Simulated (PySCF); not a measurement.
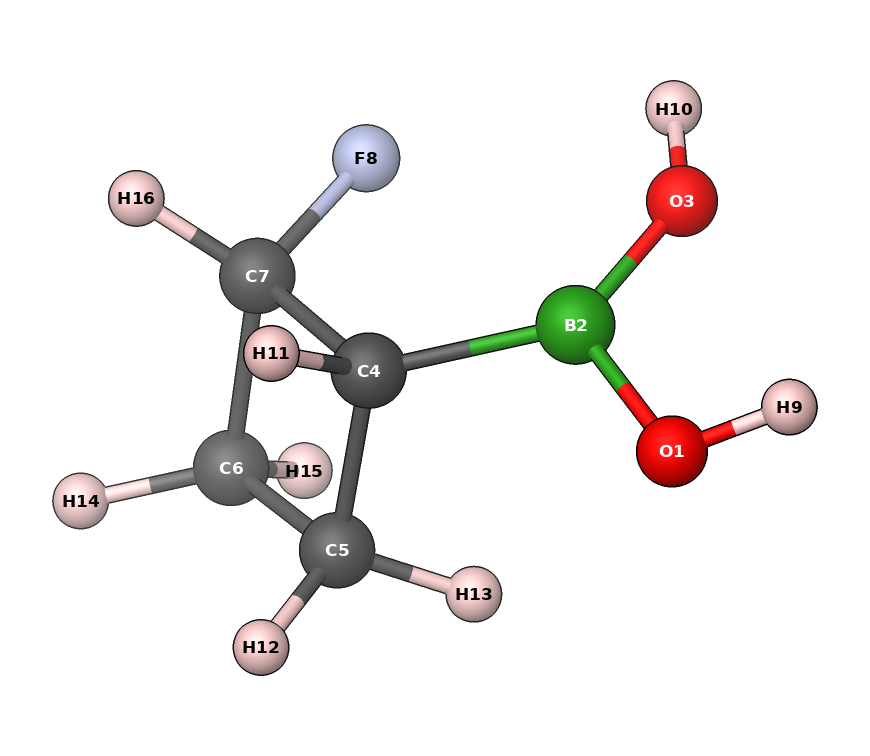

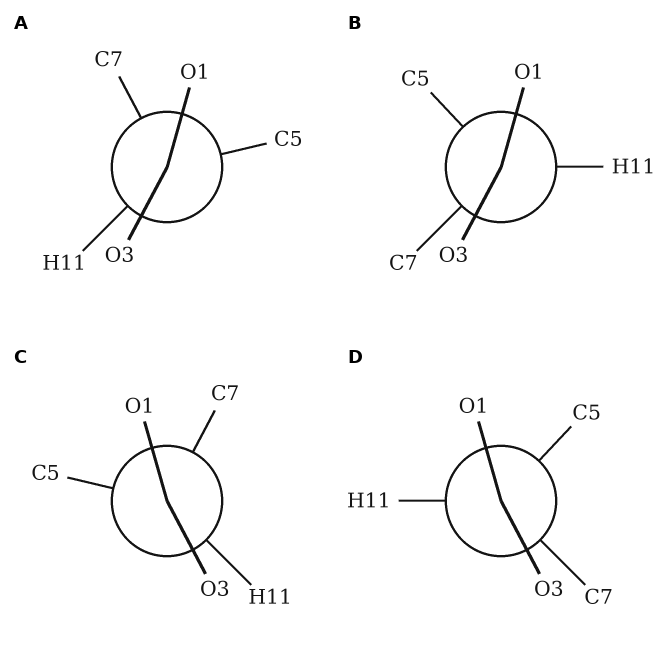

Atoms fade into the background with distance from the viewer. Bonds that would overlap in a projection are set slightly apart. Geometry: a frame of a GFN2-xTB molecular-dynamics simulation, not a minimum.

Question: Which Newman projection shows the view along B2–C4, with B2 in front?

Answer: B. The torsion angle O1–B2–C4–C5 is −59°, synclinal (gauche).

Time and hardware: the PBE0/pcSseg-1 NMR shielding run behind this (16 atoms in its input) needed 63 s on one thread (processor not recorded).
